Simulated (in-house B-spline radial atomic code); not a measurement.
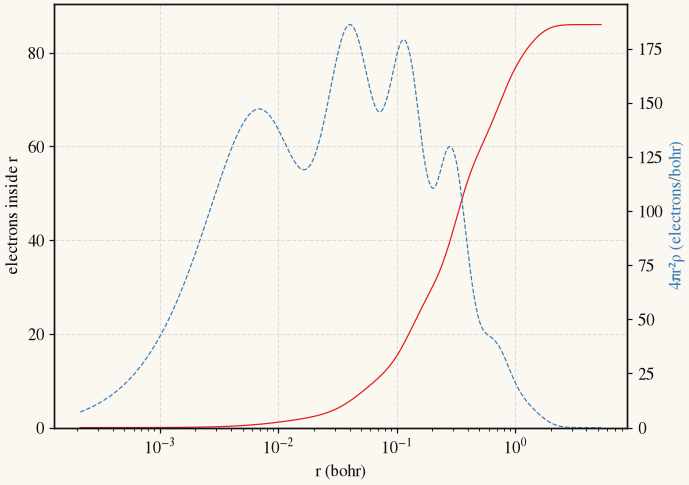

The Pu⁸⁺ ion in the configuration [Xe] 4f14 5d10 5f3 6s2 6p3 (high spin). Level of theory: scalar-relativistic (spin-free one-electron X2C) LDA (Slater, VWN5), spin-polarised, spherical fractional occupations, Fermi nucleus, basis-set limit. Computed with an in-house B-spline radial code. Radial functions and radii carry no picture-change correction.

The plot shows the number of electrons inside radius r (solid) and the radial density 4πr²ρ (dashed).

What does the plot show?

Answer. The count levels off at 86 electrons. Half of them lie within 0.306 bohr, 90 % within 1.04 bohr and 99 % within 1.92 bohr. The radial density has minima at 0.016, 0.072 and 0.20 bohr, where the count stands at 2.0, 10.9 and 30.3; these part the shells that the density resolves.

The run behind this took 0.32 s (wall time) on one thread (processor not recorded).
